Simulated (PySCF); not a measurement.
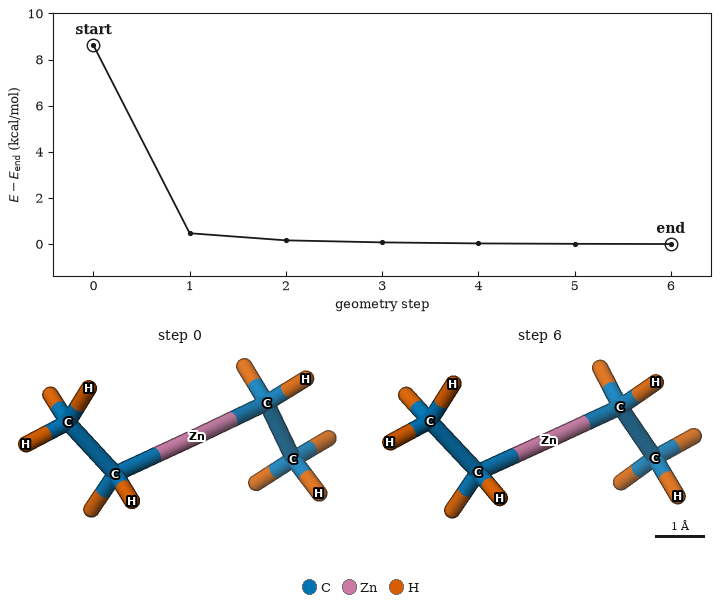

First and last geometry of a relaxation of C4H10Zn, with the history of the run. Style: stick. Shown from a free direction.

The start comes from GFN2-xTB. Its atoms were then displaced at random by about 0.01 Å.

All numbers below come from PBE0-D3(BJ)/def2-SVP geometry optimisation, gas phase in PySCF. 

**Read the history and describe the run.**

It converged. The largest move after the best rigid fit is that of an H atom, 0.29 Å. Largest moves by element: H 0.29 Å, Zn 0.23 Å, C 0.16 Å. Near-neighbour distances that change, for instance: C–Zn 2.127 → 1.961 Å, C–Zn 2.063 → 1.961 Å, C–H 1.063 → 1.104 Å, C–C 1.497 → 1.528 Å. Bond angles that change, for instance: C–Zn–C 170.5° → 179.6°, C–C–Zn 110.4° → 115.8°, C–C–H 107.7° → 112.3°. Over 6 geometry steps the energy falls by 8.62 kcal/mol. Cost: 56 s on 1 thread of Arm Neoverse V1 (shared host).
